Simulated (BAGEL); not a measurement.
# HF/aug-cc-pVDZ (density fitting with qzvpp-jkfit) run of [BCOF2]+ (SMILES [O+]#CB(F)F)

What is the vertical ionisation energy of [BCOF2]+ at HF/aug-cc-pVDZ (density fitting with qzvpp-jkfit)? 

The results are computed with BAGEL 1.2.2.

3 further runs of the same task are left out: 2 that didn't finish, 1 set aside as unsound or not needed.

## 1. The system as given

The species is [BCOF2]+ (5 atoms), meant as a singlet with charge +1. As SMILES, `[O+]#CB(F)F`. The shape is that of a GFN2-xTB optimisation.

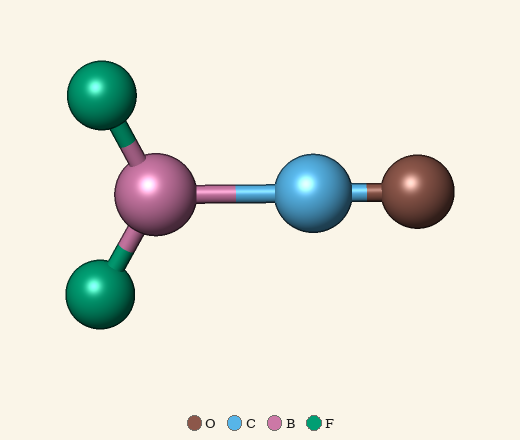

Viewed from a chosen angle; oxygen brown, carbon blue, boron pink, fluorine teal.

## 2. The energy at HF/aug-cc-pVDZ (density fitting with qzvpp-jkfit)

input.json reads:

```json
{ "bagel": [

{
  "title": "molecule",
  "basis": "aug-cc-pvdz.json",
  "df_basis": "qzvpp-jkfit",
  "angstrom": true,
  "geometry": [
    { "atom": "O", "xyz": [       0.938200,      -1.316780,       1.346110 ] },
    { "atom": "C", "xyz": [       0.445030,      -0.634620,       0.641090 ] },
    { "atom": "B", "xyz": [      -0.290580,       0.407260,      -0.418110 ] },
    { "atom": "F", "xyz": [      -1.345400,      -0.004890,      -0.999910 ] },
    { "atom": "F", "xyz": [       0.252750,       1.549030,      -0.569190 ] }
  ]
},

{ "title": "hf", "charge": 1 },

{ "title": "print", "file": "orbitals.molden", "orbitals": true }

]}
```

The basis set aug-cc-pVDZ is read from a file made from the Basis Set Exchange's data (not shown).

Command:

```bash
$ BAGEL_NUM_THREADS=1 BAGEL input.json > input.out
```

The log of the run:

```text
* using 1 threads per process

  ===============================================================
  ===============================================================

  *** Geometry ***

  { "atom" : "O", "xyz" : [      1.772941,     -2.488354,      2.543779 ] },
  { "atom" : "C", "xyz" : [      0.840985,     -1.199258,      1.211485 ] },
  { "atom" : "B", "xyz" : [     -0.549117,      0.769610,     -0.790113 ] },
  { "atom" : "F", "xyz" : [     -2.542438,     -0.009241,     -1.889556 ] },
  { "atom" : "F", "xyz" : [      0.477628,      2.927242,     -1.075613 ] },

  Number of auxiliary basis functions:      381

  Since a DF basis is specified, we compute 2- and 3-index integrals:
    o Being stored without compression. Storage requirement is 0.040 GB

  Number of basis functions:      115
  Number of electrons      :       37

    * METHOD: MOLECULE                             0.31

  *** RHF ***

  === Nuclear Repulsion ===
   141.1179752817

      * DIIS with orbital gradients will be used.

  === RHF iteration (aug-cc-pvdz.json) ===
      0       -335.79243161          0.01842411           0.10
      1       -335.96823019          0.01556372           0.10
      2       -336.13039337          0.00174421           0.10
      3       -336.13211897          0.00106631           0.10
      4       -336.13303701          0.00015157           0.10
      5       -336.13305776          0.00003692           0.10
      6       -336.13305980          0.00001418           0.10
      7       -336.13306014          0.00000378           0.11
      8       -336.13306016          0.00000193           0.10
      9       -336.13306017          0.00000078           0.10
     10       -336.13306017          0.00000036           0.11
     11       -336.13306018          0.00000011           0.11
     12       -336.13306018          0.00000002           0.10
     13       -336.13306018          0.00000001           0.10
    * SCF iteration converged.

    * Permanent dipole moment:
           (   -0.477823,     0.689345,    -0.686537) a.u.

    * METHOD: HF                                   1.70

    * METHOD: PRINT                                0.04

  ===============================================================
```

It took 2.4 s on 1 thread of Intel Xeon Platinum 8488C (Sapphire Rapids), shared host; peak memory 0.12 GiB.

## 3. Doublet [BCOF2]2+ at the same level

input.json: that of step 2 with these lines changed.

```diff
@@ -16,3 +16,3 @@
 
-{ "title": "hf", "charge": 1 },
+{ "title": "rohf", "charge": 2, "nopen": 1 },
```

The basis set aug-cc-pVDZ is read from a file made from the Basis Set Exchange's data (not shown).

Command:

```bash
$ BAGEL_NUM_THREADS=1 BAGEL input.json > input.out
```

The log of the run:

```text
* using 1 threads per process

  ===============================================================
  ===============================================================

  *** Geometry ***

  { "atom" : "O", "xyz" : [      1.772941,     -2.488354,      2.543779 ] },
  { "atom" : "C", "xyz" : [      0.840985,     -1.199258,      1.211485 ] },
  { "atom" : "B", "xyz" : [     -0.549117,      0.769610,     -0.790113 ] },
  { "atom" : "F", "xyz" : [     -2.542438,     -0.009241,     -1.889556 ] },
  { "atom" : "F", "xyz" : [      0.477628,      2.927242,     -1.075613 ] },

  Number of auxiliary basis functions:      381

  Since a DF basis is specified, we compute 2- and 3-index integrals:
    o Being stored without compression. Storage requirement is 0.040 GB

  Number of basis functions:      115
  Number of electrons      :       37

    * METHOD: MOLECULE                             0.28

  *** Open-shell HF ***

  === Nuclear Repulsion ===
   141.1179752817

      * DIIS with orbital gradients will be used.

  === ROHF iteration (aug-cc-pvdz.json) ===
      0       -334.81270839          0.04035102           0.18
      1       -334.95578598          0.03952818           0.18
      2       -335.05929370          0.02788139           0.18
      3       -335.22723106          0.00385287           0.18
      4       -335.23899066          0.00347225           0.16
      5       -335.24452925          0.00230864           0.15
      6       -335.25273358          0.00108790           0.15
      7       -335.25411019          0.00100160           0.14
      8       -335.25553697          0.00082499           0.15
      9       -335.25641134          0.00087838           0.16
     10       -335.25565093          0.00059691           0.14
     11       -335.25536537          0.00034990           0.15
     12       -335.25546534          0.00024814           0.15
     13       -335.25545204          0.00010466           0.14
     14       -335.25546446          0.00006920           0.17
     15       -335.25547216          0.00004851           0.20
     16       -335.25547506          0.00005670           0.20
     17       -335.25547866          0.00004985           0.20
     18       -335.25547881          0.00004934           0.18
     19       -335.25547733          0.00002136           0.19
     20       -335.25547627          0.00001430           0.20
     21       -335.25547696          0.00001082           0.20
     22       -335.25547679          0.00000624           0.21
     23       -335.25547734          0.00000438           0.20
     24       -335.25547754          0.00000216           0.17
     25       -335.25547750          0.00000280           0.19
     26       -335.25547764          0.00000111           0.22
     27       -335.25547766          0.00000063           0.19
     28       -335.25547764          0.00000046           0.15
     29       -335.25547768          0.00000030           0.17
     30       -335.25547766          0.00000021           0.23
     31       -335.25547767          0.00000018           0.18
     32       -335.25547767          0.00000017           0.16
     33       -335.25547768          0.00000012           0.15
     34       -335.25547768          0.00000010           0.15
     35       -335.25547768          0.00000005           0.15
     36       -335.25547768          0.00000005           0.17
     37       -335.25547768          0.00000002           0.17
     38       -335.25547768          0.00000003           0.15
     39       -335.25547768          0.00000002           0.15
     40       -335.25547768          0.00000003           0.16
     41       -335.25547768          0.00000002           0.15
     42       -335.25547768          0.00000002           0.14
     43       -335.25547768          0.00000001           0.14
     44       -335.25547768          0.00000001           0.15
    * SCF iteration converged.

    * S^2 (ROHF) is 0.7500

    * Permanent dipole moment:
           (   -0.009549,     0.029542,    -0.014234) a.u.

    * METHOD: ROHF                                 7.90

    * METHOD: PRINT                                0.02

  ===============================================================
```

Wall time 8.7 s (1 thread of Intel Xeon Platinum 8488C (Sapphire Rapids), shared host); peak memory 0.12 GiB.

## 4. Results

At HF/aug-cc-pVDZ (density fitting with qzvpp-jkfit):

| quantity | value |
| --- | --- |
| singlet [BCOF2]+: total energy | -336.13306 Eh |
| singlet [BCOF2]+: HOMO energy | -25.17 eV |
| singlet [BCOF2]+: LUMO energy | -6.26 eV |
| singlet [BCOF2]+: HOMO–LUMO gap | 18.92 eV |
| doublet [BCOF2]2+: total energy | -335.25548 Eh |
| doublet [BCOF2]2+: ⟨S²⟩ | 0.750 |
| vertical ionisation energy (to the doublet dication) | 23.880 eV |

In words: The vertical ionisation energy comes to 23.88 eV (551 kcal/mol). −ε(HOMO) before ionisation, 25.17 eV, is 1.29 eV above this ionisation energy.
